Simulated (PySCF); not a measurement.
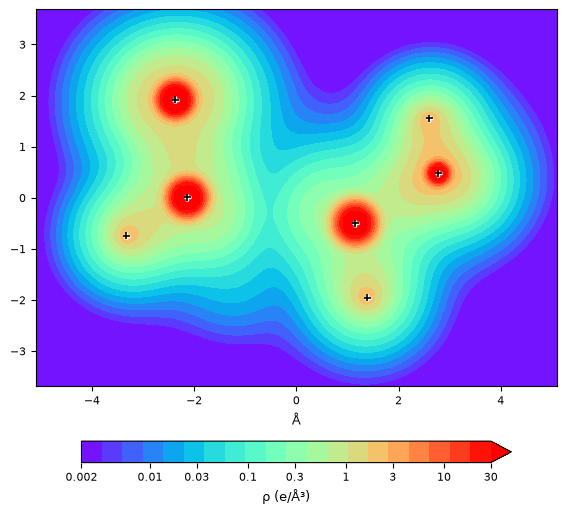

The total electron density on a plane through atoms (crosses mark nuclei in the plane).

Level of theory: PBE0/pcSseg-1, SCF density, gas phase, non-relativistic in PySCF.

Candidates:
A. C₃HFN₂ (SMILES N#CC(F)C#N)
B. C₅H₁₃PSSi
C. C₆H₁₇NSi (SMILES CN(C)[SiH2]C(C)(C)C)

Which candidate gave the map?

Answer. Candidate B: C₅H₁₃PSSi on the plane of atoms S6, P5 and H17, which holds C, Si, P, S and H. C–Si (1.89 Å): ρ is about 0.93 e/Å³ halfway. P–S (1.93 Å): ρ is about 1.2 e/Å³ halfway.

Cost: 3 timed runs behind this (PBE0/pcSseg-1 NMR shielding; inputs of 7 to 25 atoms) needed 20 s to 2.8 min of wall time each, on one thread (processor not recorded).
